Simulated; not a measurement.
# Run report: WS$_{2}$, single-point calculation

- system: WS$_{2}$ (R3m, 3 atoms in the cell)
- method: DFT, SCAN, plane waves, PAW

The structure was built on a prototype by a generator. The geometry comes from this level: r2scan-rvv10.

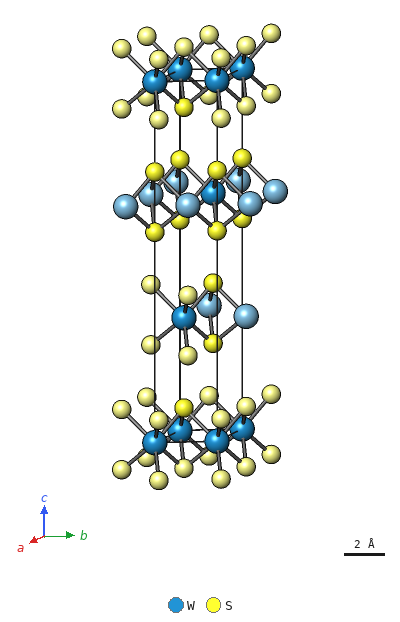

**Figure 1.** The input geometry (ball-and-stick view of the cell 3 times as large as that of the calculation, set on its symmetry axes, seen slightly off an axis; neighbours outside the cell are drawn fainter).

### Input
```yaml
crystal:
  lattice:
    - [1.5858867014, 0.915612114, 6.2374687378]
    - [-1.5858867014, 0.915612114, 6.2374687378]
    - [0.0, -1.8312242279, 6.2374687378]
  atoms:
    - { symbol: W, position: [-1.15694e-05, -1.15694e-05, -1.15694e-05] }
    - { symbol: S, position: [0.4167981809, 0.4167981809, 0.4167981809] }
    - { symbol: S, position: [0.2498800553, 0.2498800553, 0.2498800553] }
kpoints:
  mp_grid: { grid: [6, 6, 6] }
hamiltonian:
  xc: scan
scf:
  occupations: { method: fixed }
  n_extra_bands: 4
output:
  forces: true
  stress: true
  eigenvalues: true
```

Run on 4 CPU threads, shared host.

Run as:
```bash
dft run input.yaml --threads 4 --pin off --max-ram 3686MiB --backend cpu --events-out ev --progress --plain --runs-dir out
```

### What the program printed
```
Error: YAML parse error: error: line 13 column 7: hamiltonian.xc: unknown variant `scan`, expected one of `lda`, `lda-pw`, `pw92`, `pbe`, `pbesol`, `rpbe`, `revpbe`, `blyp`, `pbe0`, `revpbe0`, `b3lyp`, `b3lyp5`, `hse06`, `wpbeh`, `hiss`, `lc_wpbe`, `cam_b3lyp`, `hf`, `r2scan`, `r2scanh`, `r2scan0`, `r2scan50`
  --> <input>:13:7
   |
11 |   mp_grid: { grid: [6, 6, 6] }
12 | hamiltonian:
13 |   xc: scan
   |       ^ hamiltonian.xc: unknown variant `scan`, expected one of `lda`, `lda-pw`, `pw92`, `pbe`, `pbesol`, `rpbe`, `revpbe`, `blyp`, `pbe0`, `revpbe0`, `b3lyp`, `b3lyp5`, `hse06`, `wpbeh`, `hiss`, `lc_wpbe`, `cam_b3lyp`, `hf`, `r2scan`, `r2scanh`, `r2scan0`, `r2scan50`
14 | scf:
15 |   occupations: { method: fixed }
   |
```

### What the run reported

- outcome: refused by the program
- space group (tolerance 0.01 Å): R3m (160)

### Diagnosis

Some settings of this run were drawn to be unusual or wrong. The program refused the input: “YAML parse error: error: line 13 column 7: hamiltonian.xc: unknown variant `scan`, expected one of `lda`, `lda-pw`, `pw92`, `pbe`, `pbesol`, `rpbe`, `revpbe`, `blyp`, `pbe0`, `revpbe0`, `b3lyp`, `b3lyp5`, `hse06`, `wpbeh`, `hiss`, `lc_wpbe`, `cam_b3lyp`, `hf`, `r2scan`, `r2scanh`, `r2scan0`, `r2scan50` --> …”

Timing: the run behind this (3 atoms in its input) lasted 0.06 s of wall time on 4 threads (processor not recorded). The program was a development build.
